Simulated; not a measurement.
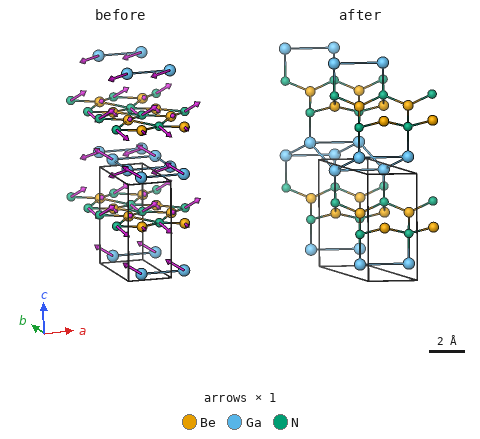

The structure of a crystal of BeGaN (a generated structure, set up in P1) (coarse preliminary run) before (left) and after (right) a relaxation, at one scale. The purple arrows give the displacements (the part carried along by the change of the cell is left out), at their true length.

Style: ball-and-stick. Shown: the cell of the calculation, repeated 2 × 2 × 2 with one cell outlined, slightly off an axis.

All numbers below come from DFT PBE, scalar-relativistic, plane waves, PAW. Set-up: plane-wave cutoff 420 eV; k-point mesh 8 × 4 × 4; occupations gaussian; smearing width 0.2 eV; no spin polarisation; cell and atoms relaxed; force threshold 0.025 eV/Å; at most 60 steps.

Q: Summarise the run.

A: The run was cut off at its time limit before the relaxation converged, so the last structure is only a point on the way. The largest moves relative to the cell, 1.42 Å, are those of Ga atoms. By element the largest moves are Ga 1.42 Å, N 1.24 Å, Be 0.42 Å. The drawn cell changes as follows: a 2.585 → 2.825 Å (+9.3 %), b 4.892 → 4.789 Å (−2.1 %), c 5.699 → 6.330 Å (+11.1 %), α 89.4° → 89.8°, β 89.4° → 90.0°, γ 92.2° → 123.3°; the volume changes by −0.6 %. Near-neighbour distances that change, for instance: Ga–N 3.281 → 1.877 Å, Be–N 1.824 → 3.198 Å, Ga–N 3.114 → 1.876 Å, Be–N 1.984 → 3.196 Å. New near contacts form: Ga–N (3.11 → 1.88 Å), Ga–N (3.28 → 1.88 Å). Near contacts open: Be–N (1.82 → 3.20 Å), Be–N (1.98 → 3.20 Å). Bond angles that change, for instance: Be–N–Be 176.4° → 101.3°, Be–N–Be 166.8° → 101.4°, N–Be–N 174.7° → 122.6°. The space group stays P1 (No. 1). Over 18 accepted moves (19 points after the start) the energy falls by 792 meV per atom. Largest force component: 1.8 eV/Å at the start, 0.051 eV/Å at the end. The pressure goes from 3.96 to 0.35 GPa. The line search rejected the trial step at point 18 of the run, counted from 0.

Time and hardware: the PBE cell relaxation behind this (6 atoms in its input) was stopped at its time limit after 6.9 min of wall time on one thread of Arm Neoverse V1, with a peak memory of 0.39 GiB. Command: `dft run input.yaml --threads 1 --pin off --max-ram 2048MiB --backend cpu --events-out ev --progress --plain --runs-dir out`. The host was shared, so the time is rough. The program was a development build.
